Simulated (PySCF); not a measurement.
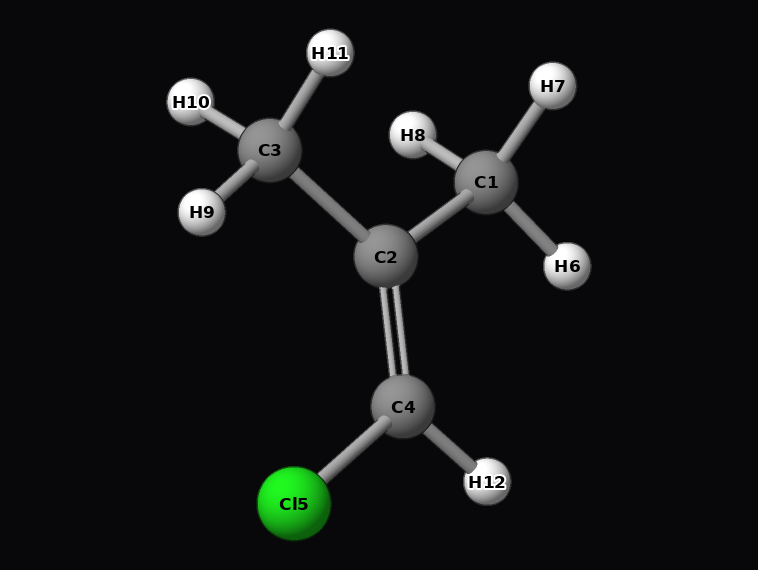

The questions are on isotropic NMR shieldings of the H atoms. Computed geometry: GFN2-xTB optimisation. No frequency run is at hand to confirm it as a minimum. Level of theory: GIAO PBE0/pcSseg-1 NMR shielding, non-relativistic, gas phase (PySCF 2.14.0).

Give the isotropic NMR shieldings of the H atoms atom by atom.

| atom | σ (ppm) |
| --- | --- |
| H6 | 29.87 |
| H7 | 29.90 |
| H8 | 29.90 |
| H9 | 28.87 |
| H10 | 30.23 |
| H11 | 30.23 |
| H12 | 25.81 |

The PBE0/pcSseg-1 NMR shielding run behind this (12 atoms in its input) needed 7.8 s on one thread (processor not recorded).
